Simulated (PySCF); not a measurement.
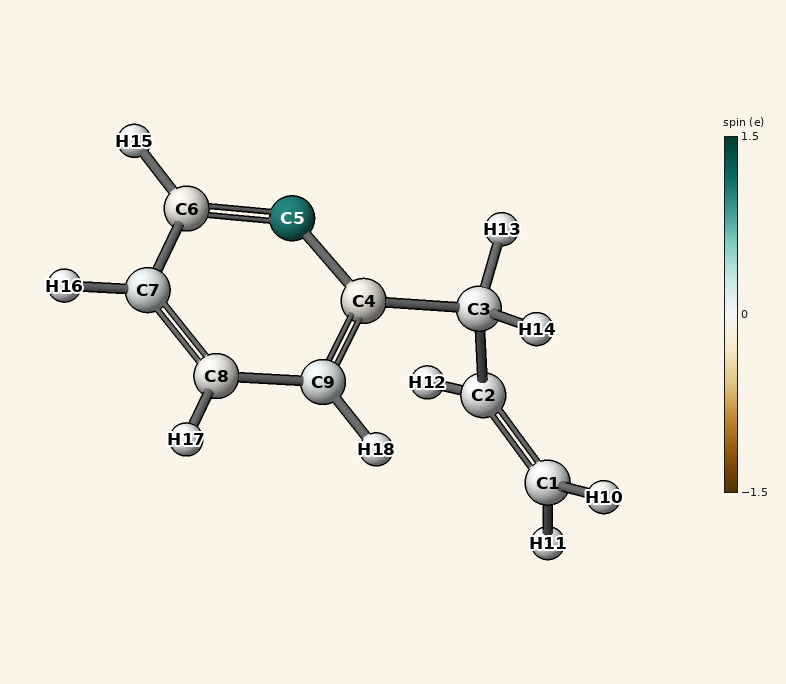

Atoms are coloured by their Mulliken spin populations. Charge 0, doublet. The computed structure is the end point of a GFN2-xTB optimisation. No frequency run is at hand to confirm it as a minimum. Level of theory: UKS B3LYP, pcH-1 on C H, non-relativistic (PySCF 2.14.0).

Give the Mulliken spin populations atom by atom.

```json
{"atom": "C1", "value (e)": "0.00"}
{"atom": "C2", "value (e)": "0.00"}
{"atom": "C3", "value (e)": "0.02"}
{"atom": "C4", "value (e)": "−0.08"}
{"atom": "C5", "value (e)": "1.01"}
{"atom": "C6", "value (e)": "−0.07"}
{"atom": "C7", "value (e)": "0.06"}
{"atom": "C8", "value (e)": "−0.04"}
{"atom": "C9", "value (e)": "0.06"}
{"atom": "H10", "value (e)": "0.00"}
{"atom": "H11", "value (e)": "0.00"}
{"atom": "H12", "value (e)": "0.00"}
{"atom": "H13", "value (e)": "0.00"}
{"atom": "H14", "value (e)": "0.00"}
{"atom": "H15", "value (e)": "0.02"}
{"atom": "H16", "value (e)": "0.01"}
{"atom": "H17", "value (e)": "0.00"}
{"atom": "H18", "value (e)": "0.01"}
```

Mulliken values depend strongly on the basis set.

Run time: the PySCF run behind this (18 atoms in its input) took 95 s of wall time on one thread of Arm Neoverse V1, with a peak memory of 1.2 GiB. The host was shared, so the time is rough.
